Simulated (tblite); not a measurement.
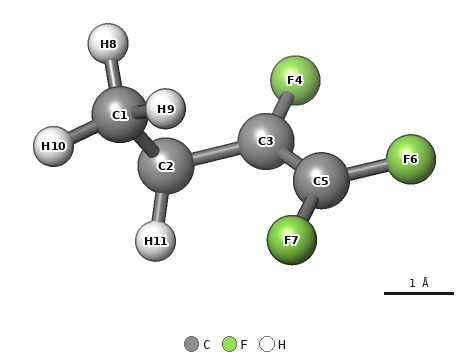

The starting structure (ball-and-stick view, seen at a tilt; atoms are numbered from 1 in the order of the input). Bond lengths as drawn: C–C 1.33 to 1.51 Å, C–F 1.34 to 1.38 Å and C–H 1.10 to 1.13 Å.

**Run report: C$_{4}$H$_{4}$F$_{3}$, geometry relaxation (part 1 of 3)**

C$_{4}$H$_{4}$F$_{3}$, multiplicity 2, SMILES C[CH]C(F)=C(F)F, computed with GFN2-xTB geometry optimisation, gas phase (tblite 0.8.0).

It belongs to a series of runs on one base structure; here: X = H replaced by CF=CF2.

## Output
```
step      E/eV     max force
  0    -671.19177    1.944
  1    -671.36892    1.313
  2    -671.49903    1.133
  3    -671.52894    0.571
  4    -671.55587    0.480
  5    -671.58864    0.595
  6    -671.60809    0.393
  7    -671.62196    0.296
  8    -671.63641    0.332
  9    -671.65033    0.379
 10    -671.66221    0.365
 11    -671.67289    0.260
 12    -671.68601    0.341
 13    -671.70583    0.515
 14    -671.72624    0.461
 15    -671.73710    0.281
 16    -671.74504    0.286
 17    -671.75407    0.386
 18    -671.76069    0.343
 19    -671.76704    0.214
 20    -671.77082    0.115
 21    -671.77319    0.142
 22    -671.77574    0.136
 23    -671.77864    0.153
 24    -671.78216    0.160
 25    -671.78739    0.204
 26    -671.79588    0.266
 27    -671.80375    0.319
 28    -671.81212    0.292
 29    -671.83684    0.411
 30    -671.86309    0.607
 31    -671.89770    1.093
 32    -671.97016    2.416
 33    -672.07706    1.203
 34    -672.18520    0.838
 35    -672.26422    0.723
 36    -672.33752    1.091
 37    -672.35187    2.359
 38    -672.44409    0.676
 39    -672.45330    0.805
 40    -672.50536    0.323
 41    -672.52662    0.414
 42    -672.54092    0.449
 43    -672.55449    0.261
 44    -672.56276    0.224
 45    -672.57250    0.277
 46    -672.58146    0.266
 47    -672.59149    0.329
 48    -672.59976    0.290
 49    -672.60624    0.220
 50    -672.61191    0.172
 51    -672.61623    0.142
 52    -672.61858    0.104
 53    -672.61963    0.084
 54    -672.62031    0.073
 55    -672.62095    0.061
 56    -672.62146    0.052
 57    -672.62176    0.045
 58    -672.62193    0.042
 59    -672.62211    0.035
 60    -672.62233    0.044
 61    -672.62257    0.048
 62    -672.62277    0.044
 63    -672.62293    0.035
 64    -672.62309    0.038
 65    -672.62327    0.041
 66    -672.62350    0.045
 67    -672.62374    0.051
 68    -672.62394    0.044
 69    -672.62409    0.039
 70    -672.62421    0.037
 71    -672.62434    0.033
 72    -672.62447    0.042
 73    -672.62461    0.048
 74    -672.62478    0.046
 75    -672.62498    0.037
 76    -672.62522    0.042
 77    -672.62543    0.047
 78    -672.62563    0.042
 79    -672.62585    0.043
 80    -672.62614    0.052
 81    -672.62647    0.058
 82    -672.62681    0.060
 83    -672.62720    0.073
 84    -672.62782    0.091
 85    -672.62891    0.123
 86    -672.63036    0.115
 87    -672.63135    0.067
 88    -672.62737    0.361
 89    -672.63222    0.016
 90    -672.63237    0.017
 91    -672.63256    0.042
 92    -672.63262    0.025
 93    -672.63270    0.018
 94    -672.63274    0.020
 95    -672.63277    0.018
 96    -672.63279    0.008
```

## Trajectory as extended XYZ (Å, eV, eV/Å), 43 of the 97 frames kept, from step=0 to step=96
```
11
Properties=species:S:1:pos:R:3:forces:R:3 step=0 energy=-671.19177
C    -1.4411   -0.4415    0.1925   -0.4110  -0.0890  -0.2080
C    -0.3103   -0.5463   -0.7873    0.8390   0.1140   1.5430
C     0.6673    0.5917   -0.6265   -1.2490  -0.9040  -1.1840
F     0.6278    1.6666   -1.4888    0.1210  -1.0570   1.0790
C     1.5228    0.4909    0.3821    0.3200   1.0210  -0.7230
F     2.4001    1.5005    0.5375    0.2150  -0.8350   0.9180
F     1.5508   -0.5632    1.2141    0.4300   1.0240  -0.3020
H    -2.1374    0.3365   -0.1568    0.0720  -0.2210   0.1800
H    -1.0885   -0.0951    1.2065   -0.2630  -0.4650  -0.8600
H    -1.9868   -1.4060    0.2785    0.3990   0.7280   0.0150
H     0.2006   -1.5315   -0.7778   -0.4730   0.6840  -0.4570
11
Properties=species:S:1:pos:R:3:forces:R:3 step=2 energy=-671.49903
C    -1.4543   -0.4418    0.1827    0.0320   0.1760  -0.0900
C    -0.2872   -0.5463   -0.7211   -0.5360  -0.3100   0.1950
C     0.6415    0.5528   -0.6496    0.1660   0.1680  -0.1750
F     0.6287    1.6272   -1.4500   -0.3340   0.1340  -0.3110
C     1.5172    0.5272    0.3331    0.8130  -0.1930   0.7650
F     2.4164    1.4690    0.5808    0.1940  -0.1900   0.3020
F     1.5719   -0.5126    1.1988    0.2290   0.7500  -0.3440
H    -2.1372    0.3291   -0.1506   -0.2470   0.1820  -0.1160
H    -1.1011   -0.1164    1.1696   -0.1160  -0.1100   0.0530
H    -1.9723   -1.3791    0.2791   -0.1860  -0.2600  -0.0150
H     0.1818   -1.5065   -0.7987   -0.0140  -0.3470  -0.2640
11
Properties=species:S:1:pos:R:3:forces:R:3 step=5 energy=-671.58864
C    -1.4755   -0.4362    0.1786   -0.0950  -0.1130   0.0140
C    -0.2969   -0.5637   -0.6947    0.4450   0.1780  -0.1060
C     0.6612    0.5475   -0.6486   -0.0570   0.0430   0.0420
F     0.5948    1.6234   -1.4663   -0.2050  -0.2230  -0.0050
C     1.5552    0.5414    0.3321    0.0220   0.2700  -0.2730
F     2.4564    1.4562    0.6266    0.3190   0.2540   0.0110
F     1.6060   -0.4594    1.1921    0.1740  -0.3970   0.4080
H    -2.1597    0.3428   -0.1597   -0.0260  -0.0500  -0.0290
H    -1.1181   -0.1312    1.1687   -0.1830   0.0150   0.1170
H    -1.9857   -1.3880    0.2763   -0.1660   0.0430  -0.0760
H     0.1679   -1.5301   -0.8309   -0.2290  -0.0220  -0.1020
11
Properties=species:S:1:pos:R:3:forces:R:3 step=7 energy=-671.62196
C    -1.4899   -0.4379    0.1755    0.1770  -0.0470  -0.0630
C    -0.2839   -0.5661   -0.6829    0.1280   0.1200   0.1120
C     0.6728    0.5482   -0.6435   -0.0280   0.0200   0.1400
F     0.5615    1.6097   -1.4783   -0.0880  -0.2380   0.0960
C     1.5841    0.5599    0.3254    0.0990  -0.0020   0.1700
F     2.4966    1.4618    0.6524    0.0100   0.1250  -0.2680
F     1.6362   -0.4436    1.2051    0.0700  -0.0930  -0.0020
H    -2.1744    0.3475   -0.1672    0.1340  -0.1940   0.0080
H    -1.1401   -0.1395    1.1745   -0.2210   0.0100  -0.0140
H    -2.0040   -1.3915    0.2694   -0.0860   0.1370  -0.1380
H     0.1466   -1.5458   -0.8564   -0.1960   0.1620  -0.0410
11
Properties=species:S:1:pos:R:3:forces:R:3 step=9 energy=-671.65033
C    -1.4890   -0.4431    0.1694    0.0740   0.0500   0.0360
C    -0.2648   -0.5596   -0.6652   -0.2650  -0.1150   0.2450
C     0.6837    0.5502   -0.6237    0.0990  -0.0490   0.2160
F     0.5278    1.5817   -1.4814    0.0510   0.0010   0.0860
C     1.6123    0.5740    0.3314    0.0450  -0.1550   0.2770
F     2.5304    1.4776    0.6505   -0.1290  -0.0200  -0.3000
F     1.6670   -0.4391    1.2162    0.0910   0.2130  -0.2230
H    -2.1754    0.3366   -0.1737    0.1190  -0.0470  -0.0850
H    -1.1755   -0.1448    1.1794   -0.1290   0.0020  -0.0060
H    -2.0256   -1.3843    0.2518    0.0380   0.0230  -0.1730
H     0.1146   -1.5465   -0.8807    0.0060   0.0970  -0.0730
11
Properties=species:S:1:pos:R:3:forces:R:3 step=11 energy=-671.67289
C    -1.4869   -0.4463    0.1687   -0.1950   0.0380   0.1320
C    -0.2573   -0.5585   -0.6357   -0.1100  -0.1520   0.1350
C     0.6936    0.5467   -0.5949   -0.0620  -0.0930   0.0340
F     0.5055    1.5558   -1.4742    0.1560   0.1290   0.1220
C     1.6334    0.5808    0.3458   -0.0810  -0.0180  -0.0280
F     2.5515    1.4925    0.6271   -0.0280   0.0040  -0.1740
F     1.6998   -0.4305    1.2184    0.1850   0.0650   0.0400
H    -2.1675    0.3250   -0.1854    0.0000   0.1920  -0.1760
H    -1.2139   -0.1482    1.1848   -0.0420   0.0190   0.1400
H    -2.0404   -1.3758    0.2249    0.0560  -0.1450  -0.1170
H     0.0875   -1.5388   -0.9055    0.1220  -0.0380  -0.1090
11
Properties=species:S:1:pos:R:3:forces:R:3 step=14 energy=-671.72624
C    -1.5219   -0.4491    0.1876   -0.1930  -0.0950  -0.1270
C    -0.2487   -0.5886   -0.5252    0.3170  -0.1500  -0.1800
C     0.6993    0.5170   -0.5173   -0.1630  -0.0220  -0.1490
F     0.4777    1.5076   -1.4223    0.1180   0.1350   0.1400
C     1.6779    0.6001    0.3744   -0.0510   0.0580  -0.3430
F     2.6043    1.5324    0.5288   -0.0130   0.0080  -0.0160
F     1.8352   -0.3927    1.2392    0.2520  -0.1100   0.3700
H    -2.1453    0.3327   -0.2521   -0.0050   0.1510   0.0060
H    -1.3344   -0.1569    1.2256   -0.1450  -0.0680  -0.0020
H    -2.0724   -1.3807    0.1314   -0.0920  -0.0540   0.2010
H     0.0336   -1.5192   -0.9961   -0.0250   0.1480   0.1000
11
Properties=species:S:1:pos:R:3:forces:R:3 step=16 energy=-671.74504
C    -1.5428   -0.4530    0.1871    0.1060  -0.0460  -0.1560
C    -0.2392   -0.6084   -0.4873   -0.0580   0.0250  -0.0870
C     0.6948    0.5027   -0.4960    0.1050   0.0480   0.0220
F     0.4759    1.5005   -1.3947    0.0000   0.1110   0.0570
C     1.6936    0.6045    0.3722    0.1200  -0.2150  -0.0110
F     2.6194    1.5436    0.4911   -0.0910   0.0130  -0.0580
F     1.8989   -0.3738    1.2589    0.0940   0.1330   0.0450
H    -2.1369    0.3449   -0.2771    0.0560  -0.0250   0.0870
H    -1.3863   -0.1653    1.2375   -0.1560  -0.1110  -0.2130
H    -2.0879   -1.3867    0.1080   -0.1550   0.0260   0.2020
H     0.0160   -1.5064   -1.0257   -0.0210   0.0420   0.1110
11
Properties=species:S:1:pos:R:3:forces:R:3 step=18 energy=-671.76069
C    -1.5553   -0.4614    0.1736    0.0820   0.0380   0.0290
C    -0.2313   -0.6170   -0.4670   -0.2960  -0.0710  -0.0910
C     0.6973    0.4946   -0.4808    0.2090   0.0450   0.1340
F     0.4723    1.5046   -1.3701   -0.0050   0.0180   0.0960
C     1.7177    0.5953    0.3644    0.2000  -0.1730   0.2180
F     2.6283    1.5544    0.4623   -0.1220  -0.0150  -0.1100
F     1.9583   -0.3516    1.2838   -0.0650   0.2170  -0.2500
H    -2.1289    0.3546   -0.2898    0.0520  -0.1380   0.0380
H    -1.4390   -0.1811    1.2318   -0.0190  -0.0610  -0.2090
H    -2.1146   -1.3904    0.1081   -0.0630   0.0970   0.0050
H     0.0006   -1.4993   -1.0423    0.0270   0.0420   0.1390
11
Properties=species:S:1:pos:R:3:forces:R:3 step=21 energy=-671.77319
C    -1.5623   -0.4663    0.1690   -0.0560   0.0100  -0.0290
C    -0.2403   -0.6183   -0.4624    0.0320  -0.0210  -0.0750
C     0.7028    0.4869   -0.4602   -0.0380  -0.0640   0.0410
F     0.4794    1.5102   -1.3383   -0.0100  -0.0110   0.1000
C     1.7362    0.5822    0.3682   -0.0380   0.0960  -0.0980
F     2.6212    1.5658    0.4222    0.0670   0.0180   0.0110
F     1.9925   -0.3390    1.2903    0.0720  -0.0410   0.0140
H    -2.1179    0.3520   -0.2993   -0.0930  -0.0060  -0.0360
H    -1.4704   -0.1902    1.2224    0.0840   0.0190   0.0290
H    -2.1342   -1.3861    0.1033   -0.0440   0.0230  -0.0730
H    -0.0015   -1.4945   -1.0412    0.0230  -0.0220   0.1160
11
Properties=species:S:1:pos:R:3:forces:R:3 step=23 energy=-671.77864
C    -1.5763   -0.4679    0.1646    0.0030  -0.0020  -0.0620
C    -0.2457   -0.6257   -0.4510    0.0840   0.0350   0.0240
C     0.7049    0.4726   -0.4352   -0.0670   0.0320  -0.0440
F     0.4770    1.5065   -1.3024   -0.0750   0.0180   0.0340
C     1.7555    0.5844    0.3686   -0.0800  -0.0150  -0.0570
F     2.6303    1.5771    0.3893    0.0660   0.0240   0.0200
F     2.0386   -0.3234    1.2940    0.1140  -0.0820   0.0610
H    -2.1187    0.3502   -0.3163   -0.1070   0.0560  -0.0140
H    -1.4971   -0.1970    1.2211    0.0680   0.0220  -0.0200
H    -2.1557   -1.3809    0.0822   -0.0290  -0.0140  -0.0510
H    -0.0074   -1.4931   -1.0409    0.0240  -0.0730   0.1090
11
Properties=species:S:1:pos:R:3:forces:R:3 step=25 energy=-671.78739
C    -1.5914   -0.4671    0.1493    0.0170   0.0310  -0.0570
C    -0.2543   -0.6271   -0.4569    0.0600   0.0980   0.1680
C     0.7047    0.4610   -0.4176   -0.0600   0.1270  -0.1070
F     0.4676    1.5136   -1.2597   -0.1430   0.0890  -0.0360
C     1.7730    0.5842    0.3624    0.0080  -0.1350   0.1160
F     2.6413    1.5852    0.3695   -0.0420  -0.0190  -0.0420
F     2.0858   -0.3114    1.2933    0.0760  -0.0910  -0.0110
H    -2.1393    0.3497   -0.3288   -0.0290   0.0830   0.0190
H    -1.4987   -0.2027    1.2085   -0.0150   0.0250  -0.0780
H    -2.1834   -1.3730    0.0637    0.0580  -0.0320  -0.0400
H     0.0002   -1.5096   -1.0096    0.0700  -0.1750   0.0680
11
Properties=species:S:1:pos:R:3:forces:R:3 step=27 energy=-671.80375
C    -1.6119   -0.4585    0.1094   -0.0070   0.0990   0.0130
C    -0.2726   -0.6131   -0.5018    0.1880  -0.2390   0.0960
C     0.6943    0.4577   -0.4144   -0.0410   0.1480  -0.1310
F     0.4496    1.5601   -1.1888   -0.2060   0.0750   0.0070
C     1.7837    0.5653    0.3490    0.1720  -0.0820   0.1890
F     2.6367    1.5870    0.3525   -0.1740  -0.1410  -0.0800
F     2.1384   -0.3192    1.2800   -0.0550  -0.0830  -0.2110
H    -2.1959    0.3560   -0.3329    0.1760   0.0660   0.0320
H    -1.4489   -0.2029    1.1669   -0.2560   0.0060  -0.1220
H    -2.2193   -1.3597    0.0474    0.2280  -0.0140  -0.0490
H     0.0513   -1.5701   -0.8931   -0.0250   0.1650   0.2560
11
Properties=species:S:1:pos:R:3:forces:R:3 step=30 energy=-671.86309
C    -1.6363   -0.4415    0.0616    0.2930  -0.1350  -0.1500
C    -0.2536   -0.6241   -0.4700   -0.4140   0.4190   0.1460
C     0.6730    0.4605   -0.3927    0.3610  -0.3230   0.3080
F     0.3943    1.6185   -1.0656   -0.2310  -0.1480   0.1780
C     1.8014    0.5245    0.3496   -0.0950   0.2290  -0.4930
F     2.6024    1.5838    0.2483    0.1980  -0.1330   0.3040
F     2.2502   -0.3549    1.2463   -0.2190   0.1540  -0.4760
H    -2.2028    0.3876   -0.3628    0.2000   0.0410  -0.1940
H    -1.4975   -0.1996    1.1162   -0.2460   0.0070   0.2080
H    -2.2234   -1.3507   -0.0188    0.0410  -0.0060  -0.0770
H     0.0978   -1.6013   -0.7382    0.1120  -0.1050   0.2470
11
Properties=species:S:1:pos:R:3:forces:R:3 step=32 energy=-671.97016
C    -1.6738   -0.4071   -0.0298    0.7300  -0.5820   0.1470
C    -0.2009   -0.6526   -0.2906   -1.7460   1.6700  -0.0350
C     0.6606    0.4317   -0.2919    0.3120  -0.0750   0.5400
F     0.1831    1.6405   -0.7812    0.3640  -0.7470   0.5110
C     1.8836    0.5080    0.3406   -0.3700   0.2420  -0.9440
F     2.6142    1.5742    0.0489    0.7500   0.1860   0.5030
F     2.5190   -0.3914    1.1051   -0.5030   0.4360  -0.6540
H    -2.1805    0.4412   -0.4731    0.4360   0.1310  -0.4970
H    -1.7102   -0.1971    1.0417   -0.2230  -0.1810   0.1680
H    -2.2188   -1.3149   -0.2463   -0.2400  -0.0590   0.0280
H     0.1291   -1.6298   -0.4493    0.4900  -1.0200   0.2330
11
Properties=species:S:1:pos:R:3:forces:R:3 step=34 energy=-672.18520
C    -1.6773   -0.4060   -0.0665   -0.6690  -0.1220   0.1270
C    -0.2333   -0.6354   -0.2268    0.2760  -0.6000  -0.1390
C     0.6602    0.4009   -0.2147   -0.1290   0.6980   0.3340
F     0.0935    1.6040   -0.5973    0.5630  -0.1640   0.2130
C     1.9319    0.5242    0.3110   -0.1320   0.2810  -0.7780
F     2.6629    1.5880   -0.0312    0.2130  -0.1520   0.4030
F     2.6315   -0.3827    0.9932   -0.3160   0.1560  -0.3950
H    -2.1623    0.4460   -0.5479    0.6520   0.1200  -0.2570
H    -1.8084   -0.2055    1.0056   -0.2650  -0.2590  -0.0220
H    -2.2413   -1.2802   -0.3716   -0.0550  -0.1780   0.2160
H     0.1479   -1.6504   -0.2799   -0.1370   0.2210   0.2980
11
Properties=species:S:1:pos:R:3:forces:R:3 step=37 energy=-672.35187
C    -1.7082   -0.4153   -0.0864   -0.1600   0.3140   0.0370
C    -0.2520   -0.6507   -0.0724    0.4150   0.3470   0.0300
C     0.6167    0.4177   -0.1178   -0.1350  -1.0830   0.5030
F     0.0656    1.5840   -0.3476   -0.8740   2.0890  -0.6610
C     1.9404    0.5269    0.1759    0.7720   0.2820  -0.1780
F     2.7011    1.5808   -0.1066   -0.2220   0.3600  -0.0490
F     2.6921   -0.3656    0.7669    0.3380  -1.0980   0.2720
H    -1.9526    0.4964   -0.6721    0.0260  -0.6460   0.3640
H    -2.0626   -0.2571    0.9495    0.0640   0.0140  -0.3710
H    -2.2087   -1.2923   -0.4719   -0.2530  -0.0090  -0.1560
H     0.1737   -1.6222   -0.0435    0.0290  -0.5700   0.2100
11
Properties=species:S:1:pos:R:3:forces:R:3 step=39 energy=-672.45330
C    -1.6922   -0.4088   -0.0971    0.0770  -0.5450  -0.1200
C    -0.2359   -0.6407   -0.1196    0.5430  -0.4800   0.3510
C     0.6163    0.4349   -0.1297   -0.3960   0.1530   0.1940
F     0.0417    1.6457   -0.3849    0.2210   0.0300  -0.1670
C     1.9473    0.5175    0.1884   -0.2180   0.0300  -0.2580
F     2.6702    1.5805   -0.0919    0.4320   0.4550   0.0810
F     2.6598   -0.4287    0.7693    0.1630  -0.4080  -0.0200
H    -1.9810    0.4759   -0.6360   -0.0270   0.2300  -0.3890
H    -2.0027   -0.2422    0.9214   -0.1780  -0.0040   0.5700
H    -2.2073   -1.2853   -0.4589   -0.2690  -0.1200  -0.1830
H     0.1892   -1.6461    0.0129   -0.3480   0.6590  -0.0580
11
Properties=species:S:1:pos:R:3:forces:R:3 step=41 energy=-672.52662
C    -1.6932   -0.4214   -0.0990   -0.0350  -0.0980  -0.0700
C    -0.2263   -0.6446   -0.0333   -0.2500   0.1600   0.2880
C     0.5973    0.4509   -0.0660    0.2150   0.0580   0.1400
F     0.0092    1.6484   -0.3064    0.1580   0.1500  -0.1580
C     1.9601    0.5278    0.1452   -0.1260  -0.1260  -0.0360
F     2.6943    1.5947   -0.1309    0.0830   0.0400   0.1410
F     2.6848   -0.4615    0.6667   -0.0470   0.0190  -0.2150
H    -1.8898    0.4788   -0.6886   -0.1530  -0.2380   0.0890
H    -2.1165   -0.2559    0.9028    0.1550  -0.0500  -0.1750
H    -2.1950   -1.2858   -0.5274   -0.0360   0.0640  -0.0370
H     0.1805   -1.6287    0.1108    0.0370   0.0210   0.0330
11
Properties=species:S:1:pos:R:3:forces:R:3 step=43 energy=-672.55449
C    -1.6874   -0.4340   -0.1001    0.0730   0.0610  -0.0820
C    -0.2234   -0.6361    0.0005   -0.1090   0.1430   0.1890
C     0.5870    0.4762   -0.0501    0.1040   0.0040  -0.0490
F     0.0024    1.6693   -0.3203    0.0970   0.0160  -0.0740
C     1.9519    0.5361    0.1152    0.1050  -0.1220   0.1100
F     2.7190    1.6013   -0.0859   -0.1090  -0.1500   0.1110
F     2.6417   -0.5017    0.5918    0.0740   0.0750  -0.1720
H    -1.8654    0.4598   -0.6942   -0.2440  -0.0400  -0.0150
H    -2.1186   -0.2603    0.8889   -0.0170  -0.0600   0.0040
H    -2.1828   -1.2870   -0.5451   -0.0560  -0.1230  -0.0310
H     0.1809   -1.6209    0.1734    0.0820   0.1960   0.0100
11
Properties=species:S:1:pos:R:3:forces:R:3 step=46 energy=-672.58146
C    -1.6877   -0.4421   -0.1142   -0.1470   0.0610   0.1280
C    -0.2304   -0.6118    0.0545    0.0760   0.0350  -0.2520
C     0.5868    0.4923   -0.0458   -0.0530   0.0890  -0.0090
F     0.0122    1.6899   -0.3292    0.1280  -0.1020  -0.0290
C     1.9528    0.5261    0.0963    0.0250   0.0540   0.1140
F     2.7291    1.5906   -0.0375   -0.0340   0.0430  -0.0050
F     2.6411   -0.5281    0.5141    0.1590  -0.2090  -0.0320
H    -1.8926    0.4468   -0.7048   -0.0780   0.0110  -0.0520
H    -2.1250   -0.2750    0.8723   -0.1970  -0.0700   0.0360
H    -2.1778   -1.2998   -0.5663    0.1220  -0.0800   0.0510
H     0.1968   -1.5862    0.2346   -0.0020   0.1680   0.0480
11
Properties=species:S:1:pos:R:3:forces:R:3 step=48 energy=-672.59976
C    -1.6998   -0.4460   -0.1157   -0.1480   0.0850   0.0820
C    -0.2402   -0.5833    0.0696    0.0450  -0.1130  -0.2630
C     0.5924    0.5041   -0.0379   -0.0400  -0.0030  -0.0400
F     0.0489    1.7071   -0.3391    0.0600   0.0130  -0.0040
C     1.9609    0.5075    0.1006   -0.1110   0.1490   0.0560
F     2.7156    1.5864   -0.0236    0.1700   0.0820   0.0000
F     2.6625   -0.5546    0.4712    0.0830  -0.1410  -0.0130
H    -1.9194    0.4375   -0.7148   -0.0430  -0.0610   0.0220
H    -2.1548   -0.2948    0.8655   -0.1650  -0.0180   0.0350
H    -2.1719   -1.3199   -0.5650    0.2190   0.0160   0.0470
H     0.2113   -1.5413    0.2634   -0.0700  -0.0090   0.0790
```

Time and hardware: the GFN2-xTB geometry optimisation behind this (11 atoms in its input) took 0.41 s of wall time on one thread of Arm Neoverse V1, with a peak memory of 0.18 GiB. The host was shared with other jobs, which can slow a run.
